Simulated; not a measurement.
## Single-point calculation of AlCu3

AlCu3 (Fm-3m, 4 atoms in the cell), computed with DFT, PBEsol, all-electron LAPW, no spin polarisation.

Figures and captions count atoms from 1; the log counts them from 0 in places.

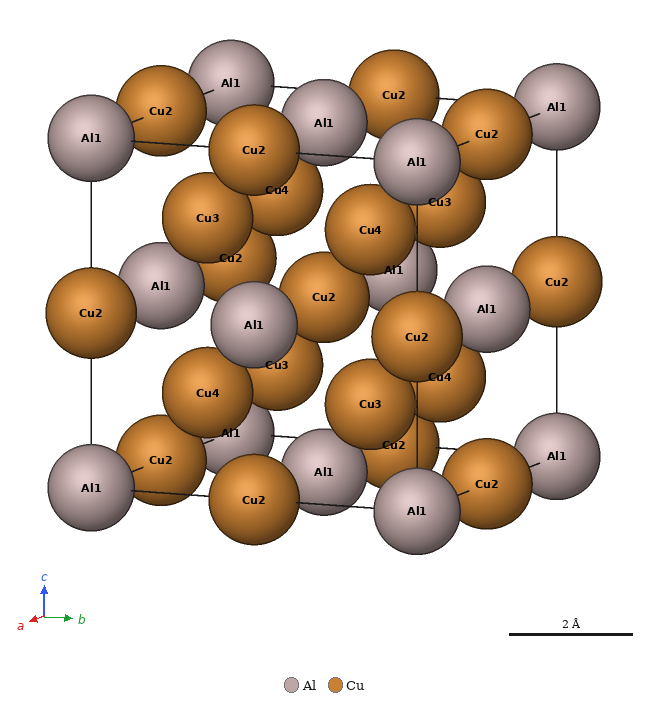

The structure as given in the input (spheres-only view of the cell 4 times as large as that of the calculation, set on its symmetry axes, seen slightly off an axis; atoms are numbered from 1 in the order of the input).

## Results in brief

- outcome: converged
- space group (tolerance 0.01 Å): Fm-3m (225)
- electrons in bands (core shells apart): 68
- free energy: −141588.9964 eV
- Fermi energy: 15.952 eV
- pressure: −0.01 GPa
- largest force (length of the vector): under 0.001 eV/Å
- hardware: 1 thread of Arm Neoverse V2, 24 GiB of memory available, shared host
- wall time: 90 s
- peak memory: 0.65 GiB

Settings chosen away from the usual ones: scf.lower_state_search = "standard", scf.convergence.dr2_threshold = 1e-09.

## Input
```yaml
crystal:
  lattice:
    - [0.0, 2.883880949, 2.883880949]
    - [2.883880949, 0.0, 2.883880949]
    - [2.883880949, 2.883880949, 0.0]
  atoms:
    - { symbol: Al, position: [0.0, 0.0, 0.0] }
    - { symbol: Cu, position: [0.5, 0.5, 0.5] }
    - { symbol: Cu, position: [0.25, 0.25, 0.25] }
    - { symbol: Cu, position: [0.75, 0.75, 0.75] }
kpoints:
  mp_grid: { grid: [11, 11, 11] }
  band_path:
    path:
      - [0.0, 0.0, 0.0]
      - [0.5, 0.0, 0.5]
      - [0.625, 0.25, 0.625]
      - [0.375, 0.375, 0.75]
      - [0.0, 0.0, 0.0]
      - [0.5, 0.5, 0.5]
      - [0.5, 0.25, 0.75]
      - [0.5, 0.0, 0.5]
    npoints: 14
scf:
  occupations: { method: fermi_dirac, width: 0.05 }
  lower_state_search: standard
  convergence: { dr2_threshold: 1.0e-09 }
hamiltonian:
  xc: pbesol
  pseudopotentials: { kind: all_electron, lapw: { basis_error: 0.0005 } }
output:
  forces: true
  stress: true
  eigenvalues: true
  populations: true
```

Launched with:
```bash
dft run input.yaml --threads 1 --pin off --max-ram 3072MiB --backend cpu --events-out ev --progress --plain --runs-dir out
```

## What the program printed
```
Al: projections on atomic orbitals take those of the free atom 1s2 2s2 2p6 3s2 3p1, of charge +0.00 (hamiltonian.pseudopotentials.projection_atoms)
Cu: projections on atomic orbitals take those of the free atom 1s2 2s2 2p6 3s2 3p6 3d10 4s1, of charge +0.00 (hamiltonian.pseudopotentials.projection_atoms)
LAPW: plane waves up to 9.376 Å⁻¹, error target 5.0e-4 eV per atom; small_component_spin mean_spin; Al in spheres of 1.249 Å, 11 of its electrons in bands, Dirac shells []; Cu in spheres of 1.249 Å, 19 of its electrons in bands, Dirac shells [] (how accurate: hamiltonian.pseudopotentials.lapw.basis_error, Limitations)
Engine: dft, aarch64-unknown-linux-gnu
Pseudopotentials: kind: all_electron
Pseudopotential: Al, LAPW, valence charge 11, lapw/all_electron/scalar/gaussian/Al, Koelling and Harmon's equation, gaussian nucleus
Pseudopotential: Cu, LAPW, valence charge 19, lapw/all_electron/scalar/gaussian/Cu, Koelling and Harmon's equation, gaussian nucleus
Functional definition: PBEsol
  exchange = pbesol_x
  correlation = pbesol_c
Crystal: 4 atoms, lattice volume = 47.969 Å³
Basis set: ecut = 334.90907685512906 eV, 645 PW (Γ), exchange–correlation at level 2
Bands: 41, of which v1, the nominal top of the filled ones, is band 34 counted from 1 (33 counted from 0)
Symmetry: 48 space group operations
Space group: Fm-3m (ITA 225), of the structure as read, at distance tolerance 3.6e-5 Å
k-points: 56 of 1331
Non-local potential: Al, projectors of the file, none
Non-local potential: Cu, projectors of the file, none
Initial density: superposition of atomic densities (chi_scale 0.1, normalization cell, long waves kept (reshape's long-wave potential 0.00 eV rms))
Initial wavefunctions: plane waves of lowest kinetic energy (no species holds an atomic orbital)
Functional: x = pbesol(κ = 0.804, μ = 0.12345679012345678), c = pbesol(β = 0.046)
iter 1 solved again at ethr=3.05e-3 eV; its pass at ethr=1.00e-1 eV (dr2=2.07e0 eV) is discarded
SCF iter   1: F=—  HF=-141593.306343 eV  |F-HF|=—  |Δ(HF+E_count)|=         —  Δρ=6.53e-2  dr2=2.07e0  ethr=3.05e-3  ⟨swp⟩=2.0  Hψ=16576  notcnv=0
preconditioner: auto → Kerker (q_TF=auto, 2.892 Å⁻¹)  [metal: Δε(μ)=0.016 eV  Ē_g=8.353 eV  σ=0.050 eV  W_gap=0.08  n_scr=14 (ndim 8)  ℏωp=32.2 eV  f_vac=0.000  D(μ)=1.17/eV (n_scr^D=8)]
SCF iter   2: F=—  HF=-141598.664893 eV  |F-HF|=—  |Δ(HF+E_count)|=    5.36e0  Δρ=4.07e-2  dr2=1.04e0  ethr=3.05e-3  ⟨swp⟩=3.0  Hψ=8121  notcnv=0
preconditioner: auto → none  [insulator: Δε(μ)=0.150 eV  Ē_g=12.089 eV  σ=0.050 eV  W_gap=0.54  n_scr=14 (ndim 8)  ℏωp=32.2 eV  f_vac=0.000  D(μ)=0.59/eV (n_scr^D=0)  ε∞_Penn≈8.1]
SCF iter   3: F=—  HF=-141589.878046 eV  |F-HF|=—  |Δ(HF+E_count)|=    8.79e0  Δρ=1.36e-2  dr2=1.57e-1  ethr=1.53e-3  ⟨swp⟩=2.8  Hψ=6987  notcnv=0
SCF iter   4: F=—  HF=-141589.061951 eV  |F-HF|=—  |Δ(HF+E_count)|=   8.16e-1  Δρ=9.37e-3  dr2=4.14e-2  ethr=2.31e-4  ⟨swp⟩=3.0  Hψ=7574  notcnv=0
SCF iter   5: F=—  HF=-141589.017331 eV  |F-HF|=—  |Δ(HF+E_count)|=   4.46e-2  Δρ=5.19e-3  dr2=1.66e-2  ethr=6.09e-5  ⟨swp⟩=2.0  Hψ=6650  notcnv=0
iter 6 solved again at ethr=2.01e-6 eV; its pass at ethr=2.44e-5 eV (dr2=1.37e-3 eV) is discarded
SCF iter   6: F=—  HF=-141588.997582 eV  |F-HF|=—  |Δ(HF+E_count)|=   1.97e-2  Δρ=1.51e-3  dr2=1.37e-3  ethr=2.01e-6  ⟨swp⟩=2.0  Hψ=11178  notcnv=0
SCF iter   7: F=—  HF=-141588.996449 eV  |F-HF|=—  |Δ(HF+E_count)|=   1.13e-3  Δρ=2.25e-4  dr2=1.81e-5  ethr=2.01e-6  ⟨swp⟩=2.0  Hψ=6472  notcnv=0
SCF iter   8: F=—  HF=-141588.996445 eV  |F-HF|=—  |Δ(HF+E_count)|=   3.75e-6  Δρ=8.39e-5  dr2=4.93e-6  ethr=2.67e-8  ⟨swp⟩=2.4  Hψ=6520  notcnv=0
SCF iter   9: F=—  HF=-141588.996439 eV  |F-HF|=—  |Δ(HF+E_count)|=   5.66e-6  Δρ=5.25e-5  dr2=1.90e-6  ethr=7.25e-9  ⟨swp⟩=2.0  Hψ=6472  notcnv=0
SCF iter  10: F=—  HF=-141588.996436 eV  |F-HF|=—  |Δ(HF+E_count)|=   3.01e-6  Δρ=9.48e-6  dr2=5.60e-8  ethr=2.79e-9  ⟨swp⟩=2.0  Hψ=6472  notcnv=0
SCF iter  11: F=—  HF=-141588.996436 eV  |F-HF|=—  |Δ(HF+E_count)|=   1.06e-7  Δρ=9.21e-7  dr2=5.80e-10  ethr=8.24e-11  ⟨swp⟩=2.1  Hψ=6475  notcnv=0
SCF iter  12: F=-141588.996436 eV  HF=-141588.996436 eV  |F-HF|=8.73e-11  |Δ(HF+E_count)|=   1.05e-9  Δρ=2.67e-8  dr2=3.50e-13  ethr=2.52e-12 (applied; sched 1.00e-12)  ⟨swp⟩=2.0  Hψ=6472  notcnv=0
SCF 1 converged in 12 iterations: F = -141588.996436 eV  dr2 = 3.50e-13
```

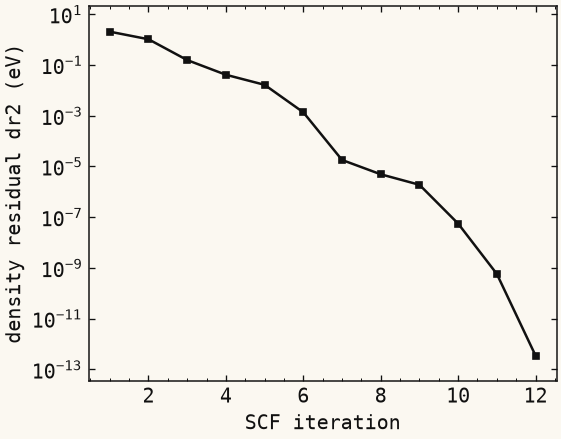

Convergence of the self-consistent field: density residual dr2 against the SCF iteration. The residual falls at every step.

```
NSCF: frozen V_eff on 99 k-points
SCF converged after 12 iterations
Free energy (F): -141588.996436 eV
Harris-Foulkes:  -141588.996436 eV  (|F-HF|=8.73e-11)
Internal energy: -141588.989989 eV  (E = F + TS)
E sigma→0 (E₀):  -141588.993212 eV
Entropy (-TS):   -0.006447 eV (-1.612 meV/atom)
Fermi energy:    15.952379 eV
--- Per-component energies (eV) ---
  E_band       = -1586.502230
  E_kinetic    = 143906.240380
  E_xc         = -5905.474228
  E_electrostatic = -279589.756141  (all electrons and nuclei)
  E_smearing   = -0.006447  (= −TS)
  E_closure    = 0.000000  (closes the sum)
  E_atoms      = -141571.168396  (free atoms, spherical and without spin; not in F)
  Σ components = -141588.996436   (vs F -141588.996436, Δ=0.00e0)
  Basis errors (estimates in eV, not in F): energy 1.1e-4 per atom: plane waves 8.6e-5 (4.4e-5 summed), levels above the bands 5.5e-60, relativity 7.2e-9, radial functions 2.1e-5, core shells 3.8e-11; eigenvalues (radial functions only) 2.2e-7; not estimated: angular momenta, meshes, grids; target (lapw.basis_error) 5.0e-4; muffin-tin radii Al 1.249 Å, Cu 1.249 Å
--- Forces (eV/Å), atoms counted from 1 ---
  atom   1  Al    -0.00000000     0.00000000     0.00000000
  atom   2  Cu     0.00000000    -0.00000000    -0.00000000
  atom   3  Cu     0.00000000    -0.00000000    -0.00000000
  atom   4  Cu    -0.00000000     0.00000000    -0.00000000
  max |Σ_I F_I| component: 9.25e-18 eV/Å
--- Stress (GPa, compression-positive) ---
       -0.006651      -0.000000       0.000000
       -0.000000      -0.006651      -0.000000
        0.000000      -0.000000      -0.006651
  P = ⅓ Tr σ = -0.0067 GPa (-0.067 kbar)
--- Band table (eV; the first three rows and the last of 56) ---
  k-point 0: bands = ["-97.0099", "-97.0074", "-96.6920", "-86.8533", "-54.5382", "-54.5382", "-54.5382", "-54.5298", "-54.5298", "-54.5298", "-54.2155", "-54.2155", "-54.2155", "-48.5322", "-48.5322", "-48.5322", "5.1854", "11.1495", "11.1495", "11.2351", "11.2351", "11.2351", "12.0769", "12.0769", "12.0769", "13.1173", "13.1173", "13.1173", "13.3048", "13.3048", "13.4230", "13.4230", "19.6242", "19.6242", "19.6242", "20.0564", "20.0564", "20.0564", "21.0163", "22.3906", "22.6712"]
  k-point 1: bands = ["-97.0099", "-97.0075", "-96.6920", "-86.8533", "-54.5384", "-54.5381", "-54.5381", "-54.5300", "-54.5300", "-54.5296", "-54.2156", "-54.2154", "-54.2154", "-48.5322", "-48.5322", "-48.5322", "5.3006", "11.1178", "11.1178", "11.1868", "11.3175", "11.3175", "12.0671", "12.0671", "12.0800", "13.0277", "13.0500", "13.0500", "13.3422", "13.3422", "13.4145", "13.4145", "18.1050", "19.1858", "19.1858", "20.2723", "20.5538", "20.5538", "21.6784", "22.3507", "22.3507"]
  k-point 2: bands = ["-97.0097", "-97.0076", "-96.6921", "-86.8534", "-54.5386", "-54.5378", "-54.5378", "-54.5305", "-54.5305", "-54.5292", "-54.2158", "-54.2152", "-54.2152", "-48.5322", "-48.5322", "-48.5322", "5.6433", "11.0406", "11.1131", "11.1131", "11.4629", "11.4629", "12.0257", "12.0429", "12.0429", "12.8195", "12.9110", "12.9110", "13.3693", "13.3693", "13.4167", "13.4167", "16.4234", "18.7440", "18.7440", "20.0245", "20.6744", "20.6744", "21.8937", "22.3757", "22.3757"]
  k-point 55: bands = ["-97.0086", "-97.0085", "-96.6923", "-86.8534", "-54.5440", "-54.5400", "-54.5362", "-54.5338", "-54.5260", "-54.5256", "-54.2162", "-54.2156", "-54.2138", "-48.5323", "-48.5323", "-48.5322", "9.1865", "10.0046", "10.0799", "10.7564", "11.8576", "11.8852", "11.9919", "12.0638", "12.2321", "12.3233", "12.6636", "12.7619", "13.3005", "13.3846", "13.3995", "13.5931", "13.6676", "13.9456", "14.2072", "20.3321", "21.7858", "22.0319", "22.1293", "26.6621", "27.6915"]
--- Löwdin populations: 4 sites ---
  site symbol       q [e]
     0     Al     14.1671
     1     Cu     28.5343
     2     Cu     28.4475
     3     Cu     28.4475
  spilling = 0.004035 (of n_electrons = 100.000000)
```
